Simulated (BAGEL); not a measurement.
**One shape, several levels: BP2H4F (SMILES FB(P)P)**

Aim: a comparison of 4 runs (HF/6-31G*, B3LYP/6-31G*, PBE0/6-31G*, RI-MP2/6-31G*) of BP2H4F. 

Program for the calculation: BAGEL 1.2.2.

23 further runs of the same task are left out: 23 set aside as unsound or not needed.

**1. The structure to begin with**

The species is BP2H4F (8 atoms), meant as a singlet with charge 0. SMILES: `FB(P)P`. The shape is that of a GFN2-xTB optimisation. This is one conformer, not always the lowest.

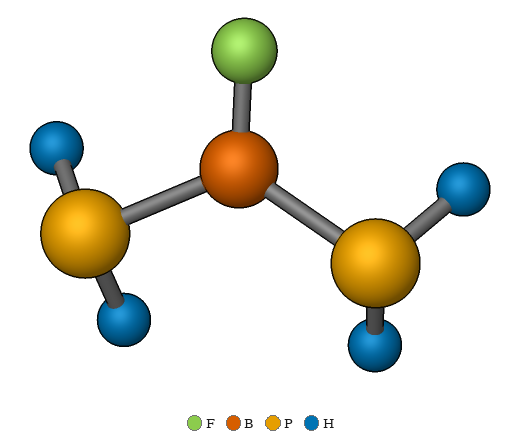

The structure, seen from a chosen angle (fluorine green, boron orange, phosphorus amber, hydrogen blue).

**2. A single-point energy at HF/6-31G(d) (density fitting with qzvpp-jkfit, spherical functions) (run 1)**

File input.json:

```json
{ "bagel" : [

{
  "title" : "molecule",
  "basis" : "6-31gs.json",
  "df_basis" : "qzvpp-jkfit",
  "angstrom" : true,
  "geometry" : [
    { "atom" : "F", "xyz" : [    0.663340,   -0.516750,    1.721110 ] },
    { "atom" : "B", "xyz" : [    0.398890,   -0.219700,    0.458380 ] },
    { "atom" : "P", "xyz" : [    0.965460,    1.487550,   -0.166700 ] },
    { "atom" : "P", "xyz" : [   -0.185310,   -1.644210,   -0.661790 ] },
    { "atom" : "H", "xyz" : [   -0.098720,    1.764270,   -1.003520 ] },
    { "atom" : "H", "xyz" : [    0.480510,    2.228270,    0.894030 ] },
    { "atom" : "H", "xyz" : [   -1.086750,   -0.941410,   -1.436960 ] },
    { "atom" : "H", "xyz" : [   -1.137410,   -2.158010,    0.195460 ] }
  ]
},
{
  "title" : "hf",
  "charge" : 0
},
{
  "title" : "print",
  "file" : "orbitals.molden",
  "orbitals" : true
}

]}
```

The basis set 6-31G* is read from a file made from the Basis Set Exchange's data (not shown).

Started as:

```bash
BAGEL_NUM_THREADS=1 BAGEL input.json > input.out
```

The log of the run:

```text
* using 1 threads per process

  ===============================================================
  ===============================================================

  *** Geometry ***

  { "atom" : "F", "xyz" : [      1.253531,     -0.976516,      3.252427 ] },
  { "atom" : "B", "xyz" : [      0.753793,     -0.415173,      0.866213 ] },
  { "atom" : "P", "xyz" : [      1.824455,      2.811062,     -0.315017 ] },
[... 4 lines of this table left out ...]
  { "atom" : "H", "xyz" : [     -2.149393,     -4.078048,      0.369366 ] },

  Number of auxiliary basis functions:      480

  Since a DF basis is specified, we compute 2- and 3-index integrals:
    o Being stored without compression. Storage requirement is 0.020 GB

  Number of basis functions:       72
  Number of electrons      :       48

    * METHOD: MOLECULE                             0.23

  *** RHF ***

  === Nuclear Repulsion ===
   189.1688197543

      * DIIS with orbital gradients will be used.

  === RHF iteration (6-31gs.json) ===
      0       -807.79216740          0.01669787           0.06
      1       -807.89110753          0.01006301           0.05
      2       -807.92625760          0.00177654           0.05
[... 9 lines of this table left out ...]
     12       -807.92882935          0.00000001           0.05
    * SCF iteration converged.

    * Permanent dipole moment:
           (    0.660750,    -0.249877,     0.045056) a.u.

    * METHOD: HF                                   0.83

    * METHOD: PRINT                                0.01

  ===============================================================
```

It took 1.2 s on 1 thread of Arm Neoverse V1, shared host; peak memory 0.1 GiB.

**3. The energy at B3LYP/6-31G(d) (density fitting with qzvpp-jkfit, spherical functions) (run 2)**

File job.json:

```json
{ "bagel": [

{
  "title": "molecule",
  "basis": "6-31gs.json",
  "df_basis": "qzvpp-jkfit",
  "angstrom": true,
  "geometry": [
    { "atom": "F", "xyz": [    0.663340,   -0.516750,    1.721110 ] },
    { "atom": "B", "xyz": [    0.398890,   -0.219700,    0.458380 ] },
    { "atom": "P", "xyz": [    0.965460,    1.487550,   -0.166700 ] },
    { "atom": "P", "xyz": [   -0.185310,   -1.644210,   -0.661790 ] },
    { "atom": "H", "xyz": [   -0.098720,    1.764270,   -1.003520 ] },
    { "atom": "H", "xyz": [    0.480510,    2.228270,    0.894030 ] },
    { "atom": "H", "xyz": [   -1.086750,   -0.941410,   -1.436960 ] },
    { "atom": "H", "xyz": [   -1.137410,   -2.158010,    0.195460 ] }
  ]
},
{
  "title": "ks",
  "xc_func": "b3lyp"
},
{
  "title": "print",
  "file": "orbitals.molden",
  "orbitals": true
}

]}
```

The basis set 6-31G* is read from a file made from the Basis Set Exchange's data (not shown).

Started as:

```bash
BAGEL_NUM_THREADS=1 BAGEL job.json > job.out
```

The log of the run:

```text
* using 1 threads per process

  ===============================================================
  ===============================================================

  *** Geometry ***

  { "atom" : "F", "xyz" : [      1.253531,     -0.976516,      3.252427 ] },
  { "atom" : "B", "xyz" : [      0.753793,     -0.415173,      0.866213 ] },
  { "atom" : "P", "xyz" : [      1.824455,      2.811062,     -0.315017 ] },
[... 4 lines of this table left out ...]
  { "atom" : "H", "xyz" : [     -2.149393,     -4.078048,      0.369366 ] },

  Number of auxiliary basis functions:      480

  Since a DF basis is specified, we compute 2- and 3-index integrals:
    o Being stored without compression. Storage requirement is 0.020 GB

  Number of basis functions:       72
  Number of electrons      :       48

    * METHOD: MOLECULE                             0.23

  *** Kohn-Sham DFT ***

    * Removing 13944 points whose weight is below 1.00e-10
    * Grid points: 105304

  === Nuclear Repulsion ===
   189.1688197543

       - DIIS with orbital gradients will be used.

  === KS iteration (b3lyp / 6-31gs.json) ===
      0       -786.05512887          0.13391031           0.31
      1       -772.18754832          0.09199362           0.29
      2       -736.73082329          0.25892315           0.29
[... 27 lines of this table left out ...]
     30       -809.83658517          0.00000000           0.30
    * SCF iteration converged.

    * Permanent dipole moment:
           (    0.662759,    -0.237235,    -0.039479) a.u.

    * METHOD: KS                                   9.59

    * METHOD: PRINT                                0.01

  ===============================================================
```

It took 10 s on 1 thread of Arm Neoverse V1, shared host; peak memory 0.39 GiB.

**4. The energy at PBE0/6-31G(d) (density fitting with qzvpp-jkfit, spherical functions) (run 3)**

File dft.json:

```json
{ "bagel": [

{
  "title": "molecule",
  "basis": "6-31gs.json",
  "df_basis": "qzvpp-jkfit",
  "angstrom": true,
  "geometry": [
    { "atom": "F", "xyz": [    0.663340,   -0.516750,    1.721110 ] },
    { "atom": "B", "xyz": [    0.398890,   -0.219700,    0.458380 ] },
    { "atom": "P", "xyz": [    0.965460,    1.487550,   -0.166700 ] },
    { "atom": "P", "xyz": [   -0.185310,   -1.644210,   -0.661790 ] },
    { "atom": "H", "xyz": [   -0.098720,    1.764270,   -1.003520 ] },
    { "atom": "H", "xyz": [    0.480510,    2.228270,    0.894030 ] },
    { "atom": "H", "xyz": [   -1.086750,   -0.941410,   -1.436960 ] },
    { "atom": "H", "xyz": [   -1.137410,   -2.158010,    0.195460 ] }
  ]
},
{ "title": "ks", "xc_func": "pbe0" },
{ "title": "print", "file": "orbitals.molden", "orbitals": true }

]}
```

The basis set 6-31G* is read from a file made from the Basis Set Exchange's data (not shown).

Started as:

```bash
BAGEL_NUM_THREADS=1 BAGEL dft.json > dft.out
```

The log of the run:

```text
* using 1 threads per process

  ===============================================================
  ===============================================================

  *** Geometry ***

  { "atom" : "F", "xyz" : [      1.253531,     -0.976516,      3.252427 ] },
  { "atom" : "B", "xyz" : [      0.753793,     -0.415173,      0.866213 ] },
  { "atom" : "P", "xyz" : [      1.824455,      2.811062,     -0.315017 ] },
[... 4 lines of this table left out ...]
  { "atom" : "H", "xyz" : [     -2.149393,     -4.078048,      0.369366 ] },

  Number of auxiliary basis functions:      480

  Since a DF basis is specified, we compute 2- and 3-index integrals:
    o Being stored without compression. Storage requirement is 0.020 GB

  Number of basis functions:       72
  Number of electrons      :       48

    * METHOD: MOLECULE                             0.23

  *** Kohn-Sham DFT ***

    * Removing 13944 points whose weight is below 1.00e-10
    * Grid points: 105304

  === Nuclear Repulsion ===
   189.1688197543

       - DIIS with orbital gradients will be used.

  === KS iteration (pbe0 / 6-31gs.json) ===
      0       -785.63786753          0.13359349           0.30
      1       -772.22940501          0.09107999           0.28
      2       -734.55703530          0.26005520           0.28
[... 30 lines of this table left out ...]
     33       -809.40558073          0.00000001           0.28
    * SCF iteration converged.

    * Permanent dipole moment:
           (    0.706753,    -0.253897,    -0.036800) a.u.

    * METHOD: KS                                  10.20

    * METHOD: PRINT                                0.01

  ===============================================================
```

Run time: 11 s. Hardware: 1 thread of Arm Neoverse V1, shared host; peak memory 0.39 GiB.

**5. The energy at RI-MP2/6-31G(d) (density fitting with qzvpp-jkfit, spherical functions) (run 4)**

File job.json:

```json
{ "bagel" : [

{
  "title" : "molecule",
  "basis" : "6-31gs.json",
  "df_basis" : "qzvpp-jkfit",
  "angstrom" : true,
  "geometry" : [
    { "atom" : "F", "xyz" : [       0.663340,      -0.516750,       1.721110 ] },
    { "atom" : "B", "xyz" : [       0.398890,      -0.219700,       0.458380 ] },
    { "atom" : "P", "xyz" : [       0.965460,       1.487550,      -0.166700 ] },
    { "atom" : "P", "xyz" : [      -0.185310,      -1.644210,      -0.661790 ] },
    { "atom" : "H", "xyz" : [      -0.098720,       1.764270,      -1.003520 ] },
    { "atom" : "H", "xyz" : [       0.480510,       2.228270,       0.894030 ] },
    { "atom" : "H", "xyz" : [      -1.086750,      -0.941410,      -1.436960 ] },
    { "atom" : "H", "xyz" : [      -1.137410,      -2.158010,       0.195460 ] }
  ]
},

{
  "title" : "hf"
},

{
  "title" : "mp2",
  "ncore" : 12
}

]}
```

The basis set 6-31G* is read from a file made from the Basis Set Exchange's data (not shown).

Started as:

```bash
BAGEL_NUM_THREADS=1 BAGEL job.json > job.out
```

The log of the run:

```text
* using 1 threads per process

  ===============================================================
  ===============================================================

  *** Geometry ***

  { "atom" : "F", "xyz" : [      1.253531,     -0.976516,      3.252427 ] },
  { "atom" : "B", "xyz" : [      0.753793,     -0.415173,      0.866213 ] },
  { "atom" : "P", "xyz" : [      1.824455,      2.811062,     -0.315017 ] },
[... 4 lines of this table left out ...]
  { "atom" : "H", "xyz" : [     -2.149393,     -4.078048,      0.369366 ] },

[... 23 lines left out ...]
    * SCF iteration converged.
[... 1 line left out ...]
    * Permanent dipole moment:
[... 2 lines left out ...]
    * METHOD: HF                                   0.82

  *** RHF ***

  === Nuclear Repulsion ===
   189.1688197543

      * DIIS with orbital gradients will be used.

  === RHF iteration (6-31gs.json) ===
      0       -807.92882935          0.00000000           0.05
    * SCF iteration converged.

    * Permanent dipole moment:
           (    0.660750,    -0.249878,     0.045055) a.u.

  === DF-MP2 calculation ===

    * freezing 12 orbitals
    * 3-index integral transformation done
    * assembly done

      MP2 correlation energy:   -0.4466755337      0.02

      MP2 total energy:       -808.3755048876

    * METHOD: MP2                                  0.14

  ===============================================================
```

It took 1.3 s on 1 thread of Arm Neoverse V1, shared host; peak memory 0.1 GiB.

**6. Overview of the runs**

```
run                                                                  level  frozen core orbitals  energy (Eh)  dipole moment (D)  HOMO energy (eV)  LUMO energy (eV)  wall time
  1      HF/6-31G* (density fitting with qzvpp-jkfit, spherical functions)                     –  -807.928829               1.80             -9.68              2.65      1.2 s
  2   B3LYP/6-31G* (density fitting with qzvpp-jkfit, spherical functions)                     –  -809.836585               1.79             -6.81             -1.08       10 s
  3    PBE0/6-31G* (density fitting with qzvpp-jkfit, spherical functions)                     –  -809.405581               1.91             -7.08             -0.96       11 s
  4  RI-MP2/6-31G* (density fitting with qzvpp-jkfit, spherical functions)                    12  -808.375505                  –                 –                 –      1.3 s
```

**7. Outcome**

```
                                           quantity          value
                                run 4: total energy  -808.37550 Eh
run 4: correlation energy (12 core orbitals frozen)     -446.7 mEh
```

What this shows: Over runs 1, 2, 3 the dipole moment (its size) runs from 1.79 D (B3LYP/6-31G*) to 1.91 D (PBE0/6-31G*). Over runs 1, 2, 3 the HOMO–LUMO gap runs from 5.73 eV (B3LYP/6-31G*) to 12.33 eV (HF/6-31G*). Exact exchange widens orbital gaps. Totals of different functionals can't be ranked against each other. All runs together took 24 s, the longest 11 s.
